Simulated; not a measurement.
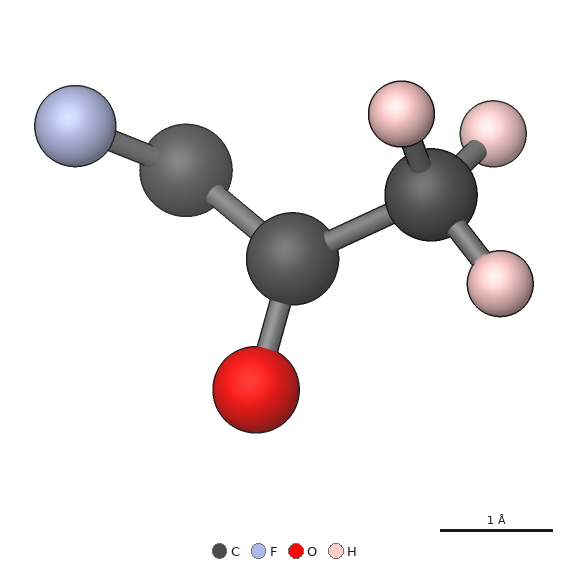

The picture shows the input geometry.

Input file:

```yaml
crystal:
  periodic: [false, false, false]
  atoms:
    - {symbol: C, position_ang: [-0.618135, 0.045104, 0.745584]}
    - {symbol: C, position_ang: [0.229682, 0.358523, -0.433528]}
    - {symbol: C, position_ang: [0.577937, -0.641815, -1.480238]}
    - {symbol: F, position_ang: [1.761523, -1.126084, -1.224371]}
    - {symbol: O, position_ang: [0.626016, 1.454426, -0.770257]}
    - {symbol: H, position_ang: [-0.873202, 0.959966, 1.279723]}
    - {symbol: H, position_ang: [-0.084581, -0.640905, 1.410943]}
    - {symbol: H, position_ang: [-1.527138, -0.466213, 0.416343]}
basis:
  gaussian: {orbitals: "6-31G*"}
hamiltonian: {xc: {name: revPBE}}
md: {timestep: 1 fs, n_steps: 50, ensemble: nve, temperature: 500, initial_velocities: maxwell_boltzmann, seed: 553}
```

It was started with:

```sh
dft run in.yaml --threads 2 --pin off --events-out ev --progress --plain --max-ram 4352MiB
```

What the program printed (its end):

```
mean field -7917.45530807 eV, -290.9611159278 hartree, gradient 2.1e-5 eV, S^2 0.000000; 1 other end points of the search recorded, 0 dependent functions left out
the calculation of the forces begins
reference -7917.45532939 eV, -290.9611167110 hartree; 19, 19 occupied and 62, 62 virtual orbitals, 884 factors
md step    50: t =    50.00 fs  T =   355.8 K  F+E_penalty+E_count = -7917.45530807 eV  E_kin = 0.275936 eV  conserved = -7917.17937189 eV  (54 SCF iters)
Total energy: -7917.45532939 eV, -290.9611167110 hartree
Atom 0 at    -0.683892     0.131228     0.794755 Å, force    -1.254098    -0.751424     0.486067 eV/Å
Atom 1 at     0.216436     0.233123    -0.385313 Å, force     0.015651     1.948064     0.257977 eV/Å
Atom 2 at     0.618172    -0.586058    -1.527262 Å, force    -0.726396    -0.031357    -0.210086 eV/Å
Atom 3 at     1.806844    -1.103544    -1.282365 Å, force     1.091850    -0.558090    -0.094435 eV/Å
Atom 4 at     0.620671     1.378168    -0.752142 Å, force     0.149247    -0.887102    -0.198752 eV/Å
Atom 5 at    -0.861466     1.158840     1.136972 Å, force    -0.315894     0.244916    -0.178722 eV/Å
Atom 6 at    -0.251546    -0.359642     1.705618 Å, force    -0.171883    -0.391393    -0.733013 eV/Å
Atom 7 at    -1.679314    -0.357174     0.469841 Å, force     1.211523     0.426387     0.670964 eV/Å
Dipole moment:    -0.229188    -0.224954     0.550168 e Å
```

The calculation finished and met its thresholds.

The calculation behind this (8 atoms in its input) took 36 s of wall time on 2 threads of AMD EPYC 9B14. The host was shared, and the program was a development build.
